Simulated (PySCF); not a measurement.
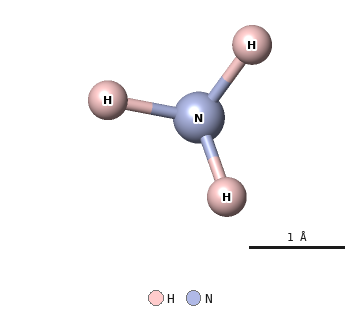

The input geometry (ball-and-stick view, seen on its broad side).

## Run report: NH3, single-point calculation

NH3, computed with RKS BLYP-D4/def2-TZVPP, density fitting (PySCF 2.14.0).

The geometry comes from this level: PBE0-D4/def2-TZVP.

Log
```
Total energy -1539.140525 eV, <S^2> 0.0000
```

The run was set up as follows.

Input
```python
import json, numpy as np
from pyscf import gto, scf, dft, mp, cc
EV, BOHR = 27.211386245988, 0.529177210903
mol = gto.M(atom="""
H 1.560622 -0.629519 0.059451
N 0.782573 -0.271649 0.599820
H 0.520322 -0.995314 1.257818
H 1.131616 0.509627 1.141306
""", basis="def2-tzvpp", charge=0, spin=0, max_memory=7225, verbose=0)
def mean_field(mol, dm=None):
    mf = dft.RKS(mol, xc="blyp").density_fit()
    mf.conv_tol = 1e-9; mf.grids.level = 4
    mf.kernel(dm0=dm)
    if not mf.converged: mf = mf.newton().run(mf.mo_coeff, mf.mo_occ)
    assert mf.converged
    return mf
def d4(mol):
    from pyscf.dispersion.dftd4 import DFTD4Dispersion
    real = gto.M(atom=[(mol.atom_pure_symbol(i), mol.atom_coord(i)) for i in range(4)], unit='B', charge=mol.charge, spin=None, basis='def2-svp', verbose=0)
    r = DFTD4Dispersion(real, xc="blyp", atm=True).get_dispersion(grad=True); return r["energy"], r["gradient"]
def energy_and_gradient(mol, dm=None):
    mf = mean_field(mol, dm); e, g = d4(mol)
    return mf, (mf.e_tot + e) * EV, (mf.nuc_grad_method().kernel()[:4] + g) * EV / BOHR
out = {}
mf = mean_field(mol); e = d4(mol)[0]
out.update(energy=(mf.e_tot + e) * EV, converged=True, dispersion=e * EV)
out['s2'] = mf.spin_square()[0]; out['nelec'] = mol.nelec
print(f"Total energy {out['energy']:.6f} eV, <S^2> {out['s2']:.4f}")
json.dump(out, open("out.json", "w"), default=float)
```

Command:
```bash
OMP_NUM_THREADS=4 python run.py
```

Summary

| quantity | value |
| --- | --- |
| outcome | converged |
| total energy | −1539.1405 eV |
| dispersion energy | −0.0275 eV |
| hardware | 4 threads of Arm Neoverse V1, 23 GiB of memory available, shared host |
| wall time | 1.6 s (CPU time 3.3 s) |
| peak memory | 0.3 GiB |
